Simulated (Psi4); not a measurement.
# SnH2Cl: single-point calculation

SnH2Cl, multiplicity 2, SMILES [Cl][SnH2], computed with MP2/def2-SVP, UHF, core potentials def2 (Psi4 1.11).

The geometry comes from this level: PBE0-D4/def2-TZVP.

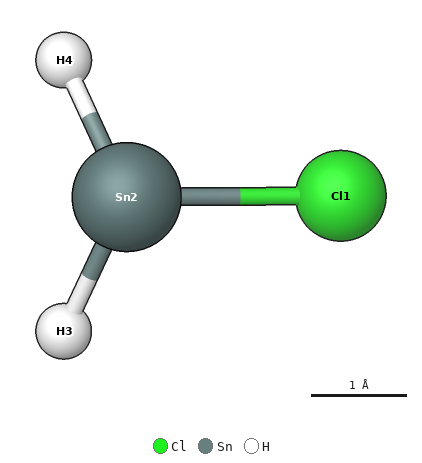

Fig. 1: The input geometry (ball-and-stick view, seen at a tilt; atoms are numbered from 1 in the order of the input). Sticks mark near contacts.

## The input (calc.inp)
```
memory 1600 MB

molecule system {
  0 2
  Cl    -3.55759840     0.75286689    -1.10548978
  Sn     0.71809593    -0.33939481    -0.75041024
  H      0.77951203    -2.83458919     1.34094966
  H      2.16468128     2.30735560     0.47639996
  units bohr
  symmetry c1
}

set {
  basis def2-SVP
  reference uhf
  puream true
  scf_type direct
  num_frozen_docc 9
  ints_tolerance 0.0001
  maxiter 150
}

energy("mp2")
print_variables()
```

Hardware: 1 thread of Intel Xeon @ 2.50GHz (Skylake/Cascade Lake), 16 GiB of memory available, shared host.

Launch command:
```bash
psi4 -i calc.inp -o calc.out -n 1
```

## What the program printed
```
Psi4 1.11 release

   => Loading Basis Set <=

    Name: DEF2-SVP
    Role: ORBITAL
    Keyword: BASIS

    !!!  WARNING: ECP capability is in beta. Please check occupations closely.  !!!

         ---------------------------------------------------------
                                   SCF
                              UHF Reference
                        1 Threads,   1525 MiB Core
         ---------------------------------------------------------

  ==> Geometry <==

    Molecular point group: c1
    Full point group: C1

    Geometry (in Bohr), charge = 0, multiplicity = 2:

       Center              X                  Y                   Z               Mass
    ------------   -----------------  -----------------  -----------------  -----------------
         CL          -3.332361852482     0.847831296603    -0.297250616429    34.968852682000
         SN           0.943332477518    -0.244430403397     0.057828923571   119.902201630000
         H            1.004748577518    -2.739624783397     2.149188823571     1.007825032230
         H            2.389917827518     2.402320006603     1.284639123571     1.007825032230

  Running in c1 symmetry.

  Rotational constants: A =      3.03920  B =      0.11094  C =      0.10903 [cm^-1]
  Rotational constants: A =  91113.03068  B =   3326.03022  C =   3268.64771 [MHz]
  Nuclear repulsion =  103.714349053145213

  Charge       = 0
  Multiplicity = 2
  Electrons    = 41
  Nalpha       = 21
  Nbeta        = 20

  ==> Algorithm <==

  SCF Algorithm Type is DIRECT.
  DIIS enabled.
  MOM disabled.
  Fractional occupation disabled.
  Guess Type is SAD.
  Energy threshold   = 1.00e-08
  Density threshold  = 1.00e-08
  Integral threshold = 1.00e-04

  ==> Primary Basis <==

  Basis Set: DEF2-SVP
    Blend: DEF2-SVP
    Number of shells: 24
    Number of basis functions: 54
    Number of Cartesian functions: 57
    Spherical Harmonics?: true
    Max angular momentum: 2

  Core potential: DEF2-SVP
    Number of shells: 4
    Number of ECP primitives: 18
    Number of ECP core electrons: 28
    Max angular momentum: 3

   => Loading Basis Set <=

    Name: (DEF2-SVP AUX)
    Role: JKFIT
    Keyword: DF_BASIS_SCF

  Starting with a DF guess...

  ==> Integral Setup <==

  DFHelper Memory: AOs need 0.009 GiB; user supplied 1.118 GiB.
  SCF_SUBTYPE=INCORE selected. In-core MEM_DF algorithm will be used.
  Using in-core AOs.

  ==> MemDFJK: Density-Fitted J/K Matrices <==

    J tasked:                   Yes
    K tasked:                   Yes
    wK tasked:                   No
    Memory [MiB]:              1144
    Algorithm:                 Core
    Schwarz Cutoff:           1E-04
    Mask sparsity (%):       9.9451
    Fitting Condition:        1E-10

   => Auxiliary Basis Set <=

  Basis Set: (DEF2-SVP AUX)
    Blend: DEF2-UNIVERSAL-JKFIT
    Number of shells: 96
    Number of basis functions: 382
    Number of Cartesian functions: 504
    Spherical Harmonics?: true
    Max angular momentum: 5

  Minimum eigenvalue in the overlap matrix is 2.5133622295E-02.
  Reciprocal condition number of the overlap matrix is 6.8881910132E-03.
    Using symmetric orthogonalization.

  ==> Pre-Iterations <==

  SCF Guess: Superposition of Atomic Densities via on-the-fly atomic UHF (no occupation information).

   -------------------------
    Irrep   Nso     Nmo
   -------------------------
     A         54      54
   -------------------------
    Total      54      54
   -------------------------

  ==> Iterations <==

                           Total Energy        Delta E     RMS |[F,P]|

   @DF-UHF iter SAD:  -672.05412401391141   -6.72054e+02   0.00000e+00
   @DF-UHF iter   1:  -673.84237298299968   -1.78825e+00   3.89011e-03 ADIIS/DIIS
   @DF-UHF iter   2:  -673.86812298259758   -2.57500e-02   1.26649e-03 ADIIS/DIIS
   @DF-UHF iter   3:  -673.87083303496001   -2.71005e-03   2.94207e-04 ADIIS/DIIS
   @DF-UHF iter   4:  -673.87126098641397   -4.27951e-04   1.09333e-04 ADIIS/DIIS
   @DF-UHF iter   5:  -673.87133507506178   -7.40886e-05   3.30302e-05 DIIS
   @DF-UHF iter   6:  -673.87134344907440   -8.37401e-06   1.18232e-05 DIIS
   @DF-UHF iter   7:  -673.87134469788725   -1.24881e-06   4.50113e-06 DIIS
   @DF-UHF iter   8:  -673.87134491843062   -2.20543e-07   1.40512e-06 DIIS
   @DF-UHF iter   9:  -673.87134493953840   -2.11078e-08   5.22169e-07 DIIS
   @DF-UHF iter  10:  -673.87134494203110   -2.49270e-09   2.36718e-07 DIIS
   @DF-UHF iter  11:  -673.87134494260840   -5.77302e-10   1.07826e-07 DIIS
   @DF-UHF iter  12:  -673.87134494275585   -1.47452e-10   3.41336e-08 DIIS
   @DF-UHF iter  13:  -673.87134494276972   -1.38698e-11   1.13987e-08 DIIS
   @DF-UHF iter  14:  -673.87134494277075   -1.02318e-12   4.96991e-09 DIIS

  DF guess converged.

  ==> DirectJK: Integral-Direct J/K Matrices <==

    J tasked:                  Yes
    K tasked:                  Yes
    wK tasked:                  No
    Integrals threads:           1
    Screening Type:           CSAM
    Screening Cutoff:        1E-04
    Incremental Fock:           No

   @UHF iter  15:  -673.87064859495047   -6.73871e+02   2.33179e-04 ADIIS/DIIS
   @UHF iter  16:  -673.87072236809445   -7.37731e-05   2.24483e-05 DIIS
   @UHF iter  17:  -673.87072342106637   -1.05297e-06   2.54154e-06 DIIS
   @UHF iter  18:  -673.87072344224384   -2.11775e-08   9.15520e-07 DIIS
   @UHF iter  19:  -673.87072344606872   -3.82488e-09   4.19888e-07 DIIS
   @UHF iter  20:  -673.87072344764988   -1.58116e-09   1.79163e-07 DIIS
   @UHF iter  21:  -673.87072344799992   -3.50042e-10   7.08912e-08 DIIS
   @UHF iter  22:  -673.87072344804574   -4.58158e-11   2.80534e-08 DIIS
   @UHF iter  23:  -673.87072344805301   -7.27596e-12   1.08791e-08 DIIS
   @UHF iter  24:  -673.87072344805460   -1.59162e-12   4.29240e-09 DIIS
  Energy and wave function converged.

  ==> Post-Iterations <==

   @Spin Contamination Metric:   4.813515570E-03
   @S^2 Expected:                7.500000000E-01
   @S^2 Observed:                7.548135156E-01
   @S   Expected:                5.000000000E-01
   @S   Observed:                5.000000000E-01

    Orbital Energies [Eh]
    ---------------------

    Alpha Occupied:

       1A   -104.764061     2A    -10.526633     3A     -8.001906
       4A     -7.998937     5A     -7.998368     6A     -5.900716
       7A     -4.092055     8A     -4.088706     9A     -4.084670
      10A     -1.361286    11A     -1.356323    12A     -1.354896
      13A     -1.351330    14A     -1.349825    15A     -1.052437
      16A     -0.677483    17A     -0.493688    18A     -0.484388
      19A     -0.454321    20A     -0.431032    21A     -0.337525

    Alpha Virtual:

      22A      0.079872    23A      0.131695    24A      0.144461
      25A      0.260816    26A      0.327401    27A      0.328308
      28A      0.353163    29A      0.458869    30A      0.461860
      31A      0.506112    32A      0.570158    33A      0.604232
      34A      0.798268    35A      0.857496    36A      0.931790
      37A      1.064152    38A      1.072215    39A      1.082832
      40A      1.088593    41A      1.153631    42A      1.227407
      43A      1.228920    44A      1.513907    45A      1.660465
      46A      1.768144    47A      1.792422    48A      1.851780
      49A      2.041802    50A      2.183395    51A     14.987071
      52A     15.341512    53A     15.447710    54A     52.249216

    Beta Occupied:

       1A   -104.763192     2A    -10.525696     3A     -8.000065
       4A     -7.997967     5A     -7.996794     6A     -5.895280
       7A     -4.088197     8A     -4.084301     9A     -4.081510
      10A     -1.357865    11A     -1.352174    12A     -1.349948
      13A     -1.346859    14A     -1.345127    15A     -1.044985
      16A     -0.634609    17A     -0.475705    18A     -0.465528
      19A     -0.441677    20A     -0.419966

    Beta Virtual:

      21A     -0.002443    22A      0.101114    23A      0.158963
      24A      0.164531    25A      0.274234    26A      0.336911
      27A      0.361256    28A      0.377637    29A      0.478506
      30A      0.491050    31A      0.556145    32A      0.594736
      33A      0.618295    34A      0.809985    35A      0.867890
      36A      0.949178    37A      1.068834    38A      1.073510
      39A      1.090758    40A      1.096195    41A      1.160504
      42A      1.230085    43A      1.234696    44A      1.520243
      45A      1.674872    46A      1.779504    47A      1.806118
      48A      1.864246    49A      2.052604    50A      2.193782
      51A     15.001502    52A     15.344183    53A     15.450985
      54A     52.251493

    Final Occupation by Irrep:
              A
    DOCC [    20 ]
    SOCC [     1 ]
    NA   [    21 ]
    NB   [    20 ]

  @UHF Final Energy:  -673.87072344805460

   => Energetics <=

    Nuclear Repulsion Energy =            103.7143490531452130
    One-Electron Energy =               -1219.3421182256461179
    Two-Electron Energy =                 441.7570457244462432
    Total Energy =                       -673.8707234480546049

  UHF NO Occupations:
  HONO-2 :   19  A 1.9995872
  HONO-1 :   20  A 1.9985284
  HONO-0 :   21  A 1.0000000
  LUNO+0 :   22  A 0.0014716
  LUNO+1 :   23  A 0.0004128
  LUNO+2 :   24  A 0.0002771
  LUNO+3 :   25  A 0.0001230

Computation Completed

Properties will be evaluated at   0.000000,   0.000000,   0.000000 [a0]

Properties computed using the SCF density matrix

 Multipole Moments:

 ------------------------------------------------------------------------------------
     Multipole            Electronic (a.u.)      Nuclear  (a.u.)        Total (a.u.)
 ------------------------------------------------------------------------------------

 L = 1.  Multiply by 2.5417464519 to convert [e a0] to [Debye]
 Dipole X            :         33.5898149          -32.5021706            1.0876443
 Dipole Y            :         -9.0067148            8.6983584           -0.3083564
 Dipole Z            :          0.2561587           -0.3471962           -0.0910375
 Magnitude           :                                                    1.1341700

 ------------------------------------------------------------------------------------

	total time  =          5 seconds =       0.08 minutes

  //>>>>>>>>>>>>>>>>>>>>>>>>>>>>>>>>>>>//
  //               DFMP2               //
  //<<<<<<<<<<<<<<<<<<<<<<<<<<<<<<<<<<<//

   => Loading Basis Set <=

    Name: (DEF2-SVP AUX)
    Role: RIFIT
    Keyword: DF_BASIS_MP2

	 --------------------------------------------------------
	                          DF-MP2
	      2nd-Order Density-Fitted Moller-Plesset Theory
	              UMP2 Wavefunction,   1 Threads

	 --------------------------------------------------------

	 --------------------------------------------------------
	                 NBF =    54, NAUX =   204
	 --------------------------------------------------------
	   CLASS    FOCC     OCC    AOCC    AVIR     VIR    FVIR
	   ALPHA       9      21      12      33      33       0
	    BETA       9      20      11      34      34       0
	 --------------------------------------------------------

	-----------------------------------------------------------
	 ==================> DF-MP2 Energies <====================
	-----------------------------------------------------------
	 Reference Energy          =    -673.8707234480546049 [Eh]
	 Singles Energy            =      -0.0000000000000000 [Eh]
	 Same-Spin Energy          =      -0.0562060842987788 [Eh]
	 Opposite-Spin Energy      =      -0.1726073718517923 [Eh]
	 Correlation Energy        =      -0.2288134561505711 [Eh]
	 Total Energy              =    -674.0995369042051379 [Eh]
	-----------------------------------------------------------
	 ================> DF-SCS-MP2 Energies <==================
	-----------------------------------------------------------
	 SCS Same-Spin Scale       =       0.3333333333333333 [-]
	 SCS Opposite-Spin Scale   =       1.2000000000000000 [-]
	 SCS Same-Spin Energy      =      -0.0187353614329262 [Eh]
	 SCS Opposite-Spin Energy  =      -0.2071288462221508 [Eh]
	 SCS Correlation Energy    =      -0.2258642076550770 [Eh]
	 SCS Total Energy          =    -674.0965876557096408 [Eh]
	-----------------------------------------------------------

	total time  =          0 seconds =       0.00 minutes

  Variable Map:
  ----------------------------------------------------------------------------
  "CURRENT CORRELATION ENERGY"           =>      -0.228813456151
  "CURRENT ENERGY"                       =>    -674.099536904205
  "CURRENT REFERENCE ENERGY"             =>    -673.870723448055
  "CUSTOM SCS-MP2 CORRELATION ENERGY"    =>      -0.225864207655
  "CUSTOM SCS-MP2 TOTAL ENERGY"          =>    -674.096587655710
  "DD SOLVATION ENERGY"                  =>       0.000000000000
  "HF KINETIC ENERGY"                    =>     543.234994178147
  "HF POTENTIAL ENERGY"                  =>   -1217.105717626202
  "HF TOTAL ENERGY"                      =>    -673.870723448055
  "HF VIRIAL RATIO"                      =>       2.240477382109
  "MP2 CORRELATION ENERGY"               =>      -0.228813456151
  "MP2 DOUBLES ENERGY"                   =>      -0.228813456151
  "MP2 OPPOSITE-SPIN CORRELATION ENERGY" =>      -0.172607371852
  "MP2 SAME-SPIN CORRELATION ENERGY"     =>      -0.056206084299
  "MP2 SINGLES ENERGY"                   =>      -0.000000000000
  "MP2 TOTAL ENERGY"                     =>    -674.099536904205
  "NUCLEAR REPULSION ENERGY"             =>     103.714349053145
  "ONE-ELECTRON ENERGY"                  =>   -1219.342118225646
  "PCM POLARIZATION ENERGY"              =>       0.000000000000
  "PE ENERGY"                            =>       0.000000000000
  "SCF ITERATION ENERGY"                 =>    -673.870723448055
  "SCF ITERATIONS"                       =>      24.000000000000
  "SCF TOTAL ENERGY"                     =>    -673.870723448055
  "SCS-MP2 CORRELATION ENERGY"           =>      -0.225864207655
  "SCS-MP2 TOTAL ENERGY"                 =>    -674.096587655710
  "TWO-ELECTRON ENERGY"                  =>     441.757045724446

  Array Variable Map:
  ----------------------------------------------------------------------------
  "CURRENT DIPOLE"                       =>       1.087644284021 ... -0.091037486692 1 by 3
  "SCF DIPOLE"                           =>       1.087644284021 ... -0.091037486692 1 by 3
  "SCF TOTAL ENERGIES"                   =>    -673.870648594950 ... -673.870723448055 1 by 10

    Psi4 run time: 0:00:05.00
```

## Results in brief

| quantity | value |
| --- | --- |
| outcome | converged |
| total energy | −674.099537 hartree |
| SCF energy | −673.870723 hartree |
| MP2 energy | −674.099537 hartree |
| correlation energy | −0.228813 hartree |
| basis functions | 54 |
| ⟨S²⟩ | 0.755 |
| wall time | 6.9 s |
| peak memory | 0.2 GiB |

These settings are looser than, or depart from, a standard set-up, so the numbers are not reference values for this system.
